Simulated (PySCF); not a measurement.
**Run report: C3H9BO, geometry relaxation**

- system: C3H9BO, SMILES CB(C)CO
- method: PBE0-D3(BJ)/def2-SVP geometry optimisation, gas phase (PySCF 2.14.0)

It belongs to a series of runs on one base structure; here: H on C replaced by BMe2.

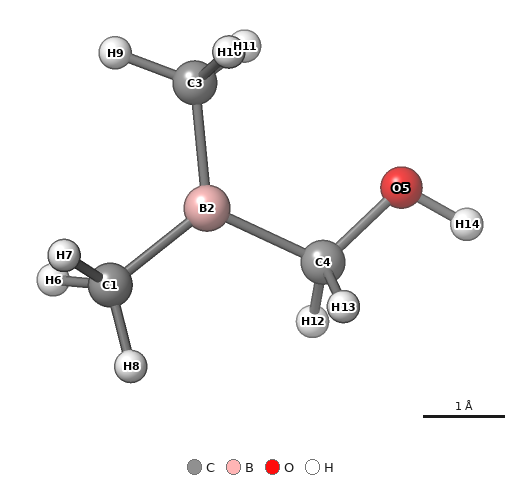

Fig. 1: The starting structure (ball-and-stick view, seen at a tilt; atoms are numbered from 1 in the order of the input).

**Input**
```
{"job": {"xc": "PBE0", "basis": "def2-SVP", "d3": "d3bj", "grid": 1, "shake": 0.01, "kind": "geom"}, "charge": 0, "multiplicity": 1}
C     -1.284970    -1.196110    -0.035690
B     -0.268150    -0.040640     0.286760
C     -0.741000     1.406330     0.683170
C      1.319570    -0.383100     0.214510
O      2.132650     0.729120     0.433070
H     -1.788260    -0.949160    -0.996950
H     -2.099980    -1.204370     0.692820
H     -0.860080    -2.161360    -0.119340
H     -1.752400     1.649010     0.453550
H     -0.628530     1.510220     1.783170
H     -0.076710     2.166680     0.280560
H      1.524810    -0.833180    -0.754610
H      1.479630    -1.160020     0.950320
H      3.036240     0.451490     0.400920
```

The first line tells a small driver script what to run in PySCF; the rest is the geometry in Å.

Launch command:
```bash
OMP_NUM_THREADS=1 python <driver script> task.json out
```

**The program's output**
```
step   0  E = -219.38631001  max force = 0.030843
step   1  E = -219.39089219  max force = 0.005874
step   2  E = -219.39125821  max force = 0.001441
step   3  E = -219.39131226  max force = 0.000885
step   4  E = -219.39132487  max force = 0.000565
step   5  E = -219.39132949  max force = 0.000344
optimisation converged
```

**Trajectory as extended XYZ (Å, eV, eV/Å), 6 frames, from step=0 to step=5**
```
14
Properties=species:S:1:pos:R:3:forces:R:3 step=0 energy=-5969.80557
C    -1.2850   -1.1961   -0.0357   -0.5081   1.5860  -0.2143
B    -0.2681   -0.0406    0.2868    0.8531  -0.0313  -0.0850
C    -0.7410    1.4063    0.6832    1.0271  -0.6158   0.5216
C     1.3196   -0.3831    0.2145   -1.4513   1.1581  -0.0281
O     2.1326    0.7291    0.4331   -0.5771   0.6644   0.1913
H    -1.7883   -0.9492   -0.9970    0.1680  -0.0373   0.1423
H    -2.1000   -1.2044    0.6928   -0.2277  -0.0705   0.2616
H    -0.8601   -2.1614   -0.1193    0.5908  -1.4754  -0.1360
H    -1.7524    1.6490    0.4536   -1.2547   0.1877  -0.3116
H    -0.6285    1.5102    1.7832    0.0363  -0.1239  -0.0878
H    -0.0767    2.1667    0.2806    0.3564   0.3170  -0.2133
H     1.5248   -0.8332   -0.7546   -0.0002  -0.5031  -0.7027
H     1.4796   -1.1600    0.9503    0.1636  -0.8551   0.6873
H     3.0362    0.4515    0.4009    0.8237  -0.2008  -0.0252
14
Properties=species:S:1:pos:R:3:forces:R:3 step=1 energy=-5969.93026
C    -1.2799   -1.1495   -0.1519    0.1693  -0.3021  -0.0789
B    -0.2540   -0.0271    0.2423   -0.0071  -0.0127   0.1810
C    -0.6855    1.4563    0.4808   -0.2628   0.1087   0.0114
C     1.2542   -0.4262    0.4479    0.1594  -0.2912   0.0669
O     2.0836    0.6635    0.7543    0.2278   0.0251  -0.0235
H    -1.7176   -0.8960   -1.1325   -0.0433   0.0203  -0.0471
H    -2.1314   -1.1694    0.5482   -0.0135   0.0107   0.0267
H    -0.8533   -2.1708   -0.2267   -0.1290   0.2400   0.0522
H    -1.7259    1.7146    0.2126    0.1769  -0.0793  -0.0241
H    -0.5738    1.6299    1.5679    0.0341  -0.0015   0.0403
H     0.0167    2.1716    0.0251    0.0321  -0.0269  -0.0270
H     1.5516   -0.9461   -0.4962    0.0286   0.0450   0.0652
H     1.3114   -1.2357    1.2288   -0.1405   0.2373  -0.2575
H     3.0032    0.3700    0.7692   -0.2319   0.0266   0.0145
14
Properties=species:S:1:pos:R:3:forces:R:3 step=2 energy=-5969.94022
C    -1.2786   -1.1497   -0.1493    0.0542  -0.0741  -0.0445
B    -0.2499   -0.0282    0.2475   -0.0144  -0.0018   0.0375
C    -0.6901    1.4532    0.4835   -0.0529   0.0451   0.0687
C     1.2620   -0.4227    0.4395    0.0096  -0.0591  -0.0737
O     2.0902    0.6656    0.7576    0.0261   0.0071  -0.0131
H    -1.7224   -0.8936   -1.1289   -0.0008   0.0072   0.0149
H    -2.1271   -1.1642    0.5558   -0.0067   0.0128   0.0093
H    -0.8622   -2.1675   -0.2207   -0.0267   0.0297   0.0143
H    -1.7251    1.6993    0.2031    0.0264  -0.0223  -0.0179
H    -0.5790    1.6339    1.5710    0.0027   0.0091  -0.0160
H     0.0131    2.1637    0.0210    0.0190  -0.0156  -0.0100
H     1.5669   -0.9361   -0.5034    0.0086   0.0253   0.0229
H     1.2991   -1.2312    1.2079   -0.0304   0.0345  -0.0164
H     3.0022    0.3627    0.7852   -0.0147   0.0021   0.0240
14
Properties=species:S:1:pos:R:3:forces:R:3 step=3 energy=-5969.94169
C    -1.2759   -1.1537   -0.1480   -0.0081   0.0239   0.0009
B    -0.2510   -0.0278    0.2477    0.0099   0.0028  -0.0049
C    -0.6912    1.4543    0.4867   -0.0002  -0.0123   0.0392
C     1.2622   -0.4200    0.4299    0.0004   0.0172  -0.0455
O     2.0895    0.6664    0.7591   -0.0168   0.0085  -0.0179
H    -1.7240   -0.8975   -1.1252   -0.0011   0.0008   0.0037
H    -2.1223   -1.1657    0.5605   -0.0039   0.0053  -0.0019
H    -0.8620   -2.1706   -0.2171    0.0114  -0.0192   0.0007
H    -1.7237    1.6972    0.1997   -0.0172   0.0049  -0.0072
H    -0.5796    1.6407    1.5727   -0.0074   0.0072  -0.0140
H     0.0154    2.1585    0.0191    0.0060  -0.0086  -0.0049
H     1.5719   -0.9279   -0.5129    0.0031   0.0072   0.0008
H     1.2907   -1.2289    1.1947    0.0040  -0.0288   0.0321
H     2.9990    0.3602    0.8029    0.0199  -0.0089   0.0189
14
Properties=species:S:1:pos:R:3:forces:R:3 step=4 energy=-5969.94203
C    -1.2755   -1.1523   -0.1470   -0.0046   0.0106   0.0097
B    -0.2484   -0.0283    0.2474   -0.0067   0.0043  -0.0099
C    -0.6950    1.4519    0.4878    0.0290  -0.0110   0.0152
C     1.2661   -0.4193    0.4248   -0.0130   0.0211  -0.0041
O     2.0927    0.6664    0.7586   -0.0149   0.0069  -0.0170
H    -1.7256   -0.8947   -1.1228    0.0027  -0.0016  -0.0018
H    -2.1209   -1.1608    0.5632    0.0024   0.0018  -0.0035
H    -0.8644   -2.1704   -0.2158    0.0073  -0.0187  -0.0050
H    -1.7276    1.6905    0.1971   -0.0108   0.0038  -0.0011
H    -0.5852    1.6433    1.5725   -0.0062   0.0060  -0.0027
H     0.0111    2.1549    0.0173   -0.0011   0.0054  -0.0012
H     1.5782   -0.9246   -0.5180   -0.0018  -0.0020  -0.0059
H     1.2927   -1.2293    1.1895    0.0081  -0.0205   0.0147
H     3.0009    0.3578    0.8151    0.0095  -0.0061   0.0126
14
Properties=species:S:1:pos:R:3:forces:R:3 step=5 energy=-5969.94216
C    -1.2744   -1.1539   -0.1474   -0.0080   0.0087   0.0062
B    -0.2492   -0.0281    0.2468   -0.0007  -0.0026  -0.0030
C    -0.6947    1.4523    0.4893    0.0093  -0.0085  -0.0042
C     1.2653   -0.4185    0.4225   -0.0023   0.0064   0.0177
O     2.0909    0.6680    0.7563    0.0016  -0.0006  -0.0116
H    -1.7246   -0.8971   -1.1234    0.0021  -0.0027  -0.0029
H    -2.1200   -1.1625    0.5624    0.0005  -0.0018  -0.0028
H    -0.8621   -2.1721   -0.2158    0.0026  -0.0006  -0.0026
H    -1.7272    1.6914    0.1976   -0.0021   0.0030   0.0022
H    -0.5856    1.6455    1.5735   -0.0022   0.0002   0.0019
H     0.0120    2.1543    0.0178   -0.0038   0.0031   0.0007
H     1.5781   -0.9234   -0.5203   -0.0022  -0.0037  -0.0051
H     1.2926   -1.2290    1.1879    0.0062  -0.0006  -0.0045
H     2.9982    0.3581    0.8225   -0.0009  -0.0001   0.0080
```

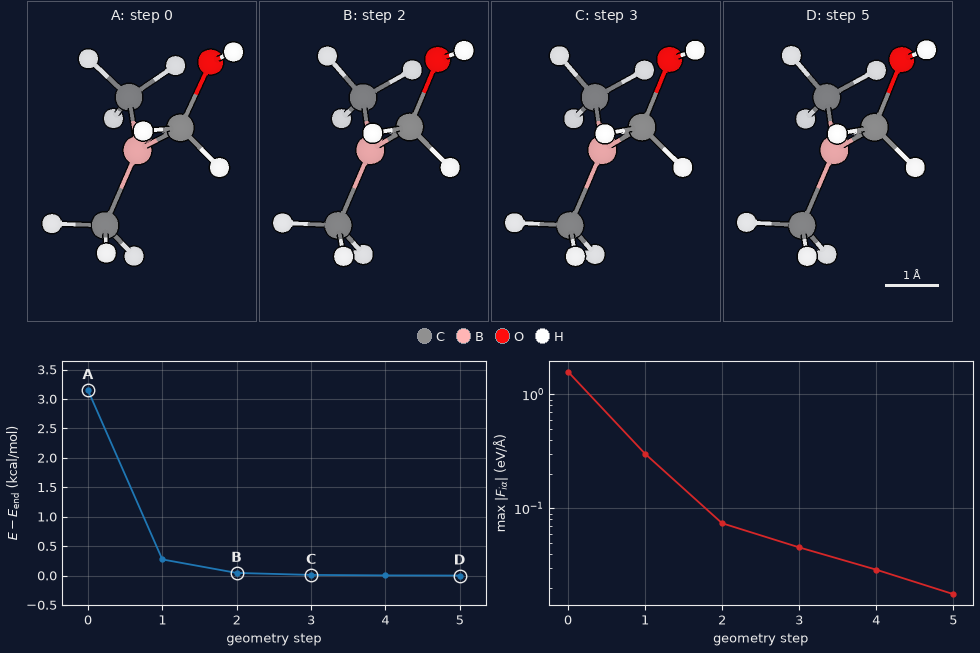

Fig. 2: Frames of the relaxation (ball-and-stick view, seen at a tilt) above the curves, on which the letters mark them (steps are counted from 0).

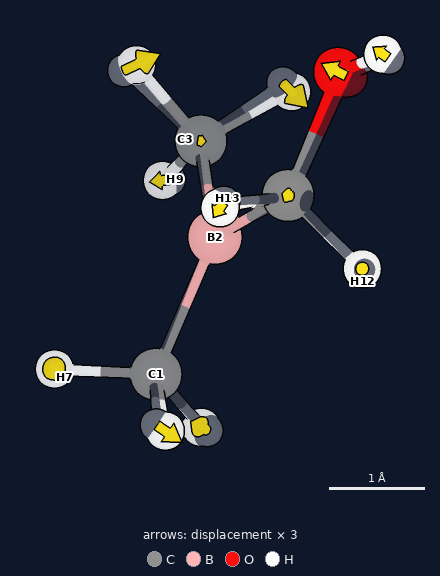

Fig. 3: Start (faint) and end (solid) with the displacements as yellow arrows, magnified 3 times (ball-and-stick view, seen at a tilt). The two geometries are laid on each other by the best rigid fit. H10 moves most after the best rigid fit: 0.16 Å. By element the largest moves are H 0.16 Å, O 0.10 Å, C 0.05 Å, B 0.02 Å. Distances before and after: B2–C4 1.626 → 1.574 Å, C1–H8 1.058 → 1.101 Å, C3–H9 1.065 → 1.099 Å, C4–H13 1.082 → 1.115 Å. Among the angles that change: H12–C4–H13 106.3° → 104.2°. After 5 geometry steps the energy has fallen by 3.15 kcal/mol. Largest force component: 1.6 eV/Å at the start, 0.018 eV/Å at the end. (Atoms are counted from 1 in the order of the input.)

**Results in brief**

```json
{"quantity": "outcome", "value": "converged"}
{"quantity": "total energy", "value": "−219.391329 hartree"}
{"quantity": "dipole moment", "value": "1.41 D"}
{"quantity": "point group", "value": "C1"}
{"quantity": "hardware", "value": "1 CPU thread, shared host"}
{"quantity": "wall time", "value": "26 s"}
{"quantity": "peak memory", "value": "0.47 GiB"}
```

Hardware: one thread of Arm Neoverse V1. The machine was shared with other jobs.
